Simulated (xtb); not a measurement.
**Geometry relaxation of CoH2S2 (charge +1) (part 1 of 2)**

- system: CoH2S2 (Co(SH)2), charge +1
- method: GFN-FF, ALPB solvent dmf (xtb 6.7.1)

The geometry comes from this level: GFN2-xTB.

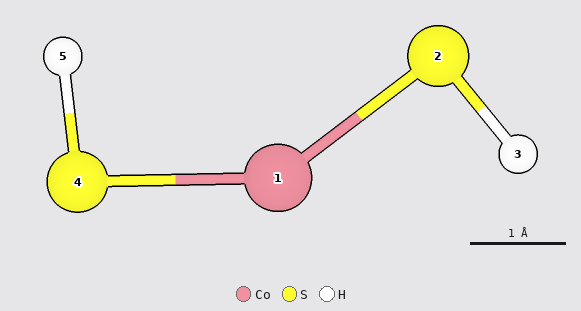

**Figure 1.** The structure as given in the input (ball-and-stick view, seen on its broad side; atoms are numbered from 1 in the order of the input). Sticks mark near contacts.

**The input (coord)**
```
$coord angs
     0.5186300     0.1470500    -0.1350700  Co
    -0.1599700    -0.0345800     1.8710400  S
     1.0094300     0.3840200     2.3599100  H
    -0.0557100    -0.0672200    -2.1717700  S
    -1.3123700    -0.4292700    -1.9241200  H
$end
```

**File xcontrol**
```
$opt
   exact rf
$end
```

Machine: 1 thread of Intel Xeon @ 2.90GHz (Ice Lake), 16 GiB of memory available, shared host.

Command:
```bash
xtb coord -c 1 -o --wbo --norestart --cycles 50 -I xcontrol --alpb dmf --gfnff > out.txt
```

**Log**
```
* xtb version 6.7.1
   ID    Z sym.   atoms
    1   27 Co     1
    2   16 S      2, 4
    3    1 H      3, 5

           -------------------------------------------------
          |                Calculation Setup                |
           -------------------------------------------------

          program call               : xtb coord -c 1 -o --wbo --norestart --cycles 50 -I xcontrol --alpb dmf --gfnff
          coordinate file            : coord
          omp threads                :                     1

          ==================== Thresholds ====================
          CN  :   150.00000
          rep :   500.00000
          disp:  2500.00000
          HB1 :   250.00000
          HB2 :   450.00000

          Pauling EN used:
          Z : 1  EN :  2.20
          Z :16  EN :  2.58
          Z :27  EN :  1.88
          electric field strengths (au): 0.000

           -------------------------------------------------
          |           Force Field Initialization            |
           -------------------------------------------------

          distances ...
          ----------------------------------------
          generating topology and atomic info file ...
          pair mat ...
          computing topology distances matrix with Floyd-Warshall algo ...
          making topology EEQ charges ...
          #fragments for EEQ constrain: 1
          ----------------------------------------
          generating topology and atomic info file ...
          pair mat ...
          computing topology distances matrix with Floyd-Warshall algo ...
          making topology EEQ charges ...
          #fragments for EEQ constrain: 1
          rings ...
          # BATM   6
          # H in HB   2

  atom   neighbors  erfCN metchar sp-hybrid imet pi  qest     coordinates
    1  Co      2    1.90   0.03         2    2    0   0.349    0.980069    0.277884   -0.255245
    2  S       2    1.91   0.00         3    0    0   0.133   -0.302299   -0.065347    3.535753
    3  H       1    0.98   0.00         0    0    0   0.192    1.907546    0.725693    4.459584
    4  S       2    1.91   0.00         3    0    0   0.133   -0.105277   -0.127027   -4.104051
    5  H       1    0.98   0.00         0    0    0   0.192   -2.480020   -0.811203   -3.636060

          #atoms :   5
          #bonds :   4
          #angl  :   3
          #tors  :   2
          #nmol  :   1
          #optfrag :   1
           -------------------------------------------------
          |                   G F N - F F                   |
          |          A general generic force-field          |
          |                  Version 1.0.3                  |
           -------------------------------------------------
      * Solvation model:               ALPB
        Solvent                        dmf
        Parameter file                 internal GFN-FF/ALPB
        Dielectric constant                3.7000E+01
        Reference state                gsolv [1 M gas/solution]
        Free energy shift                  5.2364E-03 Eh       3.2859E+00 kcal/mol
        Temperature                        2.9815E+02 K
        Density                            9.5000E-01 kg/L
        Solvent mass                       7.3100E+01 g/mol
        Interaction kernel             P16
        Born radius scaling (c1)           2.0907E+00
        Born radii integrator          GBOBC
        Born offset                        0.0000E+00 a0       0.0000E+00 AA
        H-bond correction              true
        Ion screening                  false
        Surface tension                    1.0000E-05 Eh       1.5569E+01 dyn/cm
        Grid points                               230 per atom
          Number of HB bonds (bound hydrogen)     0
          Number of HB bonds (unbound hydrogen)   12
          Number of XB bonds                      0

 E+G (total)                   0 d,  0 h,  0 min,  0.000 sec
 distance/D3 list               ...        0 min,  0.000 sec (  0.619%)
 non bonded repulsion           ...        0 min,  0.000 sec (  6.159%)
 dCN                            ...        0 min,  0.000 sec (  1.312%)
 EEQ energy and q               ...        0 min,  0.000 sec (  7.674%)
 D3                             ...        0 min,  0.000 sec (  5.595%)
 EEQ gradient                   ...        0 min,  0.000 sec ( 11.920%)
 bonds                          ...        0 min,  0.000 sec (  3.404%)
 bend and torsion               ...        0 min,  0.000 sec (  5.144%)
 bonded ATM                     ...        0 min,  0.000 sec (  2.096%)
 HB/XB (incl list setup)        ...        0 min,  0.000 sec ( 15.920%)
 GBSA                           ...        0 min,  0.000 sec ( 45.357%)

         :::::::::::::::::::::::::::::::::::::::::::::::::::::
         ::                     SUMMARY                     ::
         :::::::::::::::::::::::::::::::::::::::::::::::::::::
         :: total energy               1.022600452612 Eh    ::
         :: total w/o Gsolv            1.063964837542 Eh    ::
         :: total w/o Gsasa/hb         1.007453203206 Eh    ::
         :: gradient norm              0.027370511670 Eh/a0 ::
         ::.................................................::
         :: bond energy               -0.324484450309 Eh    ::
         :: angle energy               0.000969326573 Eh    ::
         :: torsion energy             0.000114558495 Eh    ::
         :: repulsion energy           0.013412985473 Eh    ::
         :: electrostat energy         1.376022461325 Eh    ::
         :: dispersion energy         -0.002068622418 Eh    ::
         :: HB energy                 -0.000000002783 Eh    ::
         :: XB energy                  0.000000000000 Eh    ::
         :: bonded atm energy         -0.000001418813 Eh    ::
         :: external energy            0.000000000000 Eh    ::
         :: -> Gsolv                  -0.041364384931 Eh    ::
         ::    -> Gborn               -0.056511634336 Eh    ::
         ::    -> Gsasa                0.012235196166 Eh    ::
         ::    -> Ghb                 -0.002324365102 Eh    ::
         ::    -> Gshift               0.005236418341 Eh    ::
         :: add. restraining           0.000000000000 Eh    ::
         :: total charge               1.000000000000 e     ::
         :::::::::::::::::::::::::::::::::::::::::::::::::::::

      -----------------------------------------------------------
     |                   =====================                   |
     |                        A N C O P T                        |
     |                   =====================                   |
     |               Approximate Normal Coordinate               |
     |                Rational Function Optimizer                |
      -----------------------------------------------------------
      -----------------------------------------------------------
     |                   =====================                   |
     |                        A N C O P T                        |
     |                   =====================                   |
     |               Approximate Normal Coordinate               |
     |                Rational Function Optimizer                |
      -----------------------------------------------------------

          ...................................................
          :                      SETUP                      :
          :.................................................:
          :   optimization level            normal          :
          :   max. optcycles                    50          :
          :   ANC micro-cycles                  20          :
          :   degrees of freedom                 9          :
          :.................................................:
          :   RF solver                   davidson          :
          :   write xtbopt.log                true          :
          :   linear?                        false          :
          :   energy convergence         0.5000000E-05 Eh   :
          :   grad. convergence          0.1000000E-02 Eh/α :
          :   maxmium RF displ.          1.0000000          :
          :   Hlow (freq-cutoff)         0.1000000E-01      :
          :   Hmax (freq-cutoff)         5.0000000          :
          :   S6 in model hess.         20.0000000          :
          ...................................................

generating ANC from exact Hessian ...
Using GFN-FF Lindh-Hessian
 Shifting diagonal of input Hessian by    1.0612431678582692E-002
 Lowest  eigenvalues of input Hessian
    0.010000    0.000000    0.000000    0.000000    0.000000    0.000000
    0.000000    0.013237    0.022637    0.027814    0.046612    0.174231
    0.366754    0.927928    0.941813
 Highest eigenvalues
    0.027814    0.046612    0.174231    0.366754    0.927928    0.941813

........................................................................
.............................. CYCLE    1 ..............................
........................................................................
     iter. time                 ...        0 min,  0.000 sec
 * total energy  :     1.0226005 Eh     change        0.0000000E+00 Eh
   gradient norm :     0.0273682 Eh/α   predicted     0.0000000E+00 (   0.00%)
   displ. norm   :     0.1727350 α      lambda       -0.1687706E-02
   maximum displ.:     0.1252119 α      in ANC's #4, #2, #6, ...

........................................................................
.............................. CYCLE    2 ..............................
........................................................................
     iter. time                 ...        0 min,  0.000 sec
 * total energy  :     1.0211749 Eh     change       -0.1425579E-02 Eh
   gradient norm :     0.0147954 Eh/α   predicted    -0.8690321E-03 ( -39.04%)
   displ. norm   :     0.3773358 α      lambda       -0.2316456E-02
   maximum displ.:     0.3042525 α      in ANC's #4, #2, #6, ...

........................................................................
.............................. CYCLE    3 ..............................
........................................................................
     iter. time                 ...        0 min,  0.000 sec
 * total energy  :     1.0202195 Eh     change       -0.9553752E-03 Eh
   gradient norm :     0.0134694 Eh/α   predicted    -0.1323143E-02 (  38.49%)
   displ. norm   :     0.0517873 α      lambda       -0.2590274E-03
   maximum displ.:     0.0255378 α      in ANC's #2, #3, #4, ...
```

Time and hardware: the xtb run behind this (5 atoms in its input) took 0.03 s of wall time on one thread of Intel Xeon Platinum 8375C (Ice Lake). The machine was shared, so the time is rough.
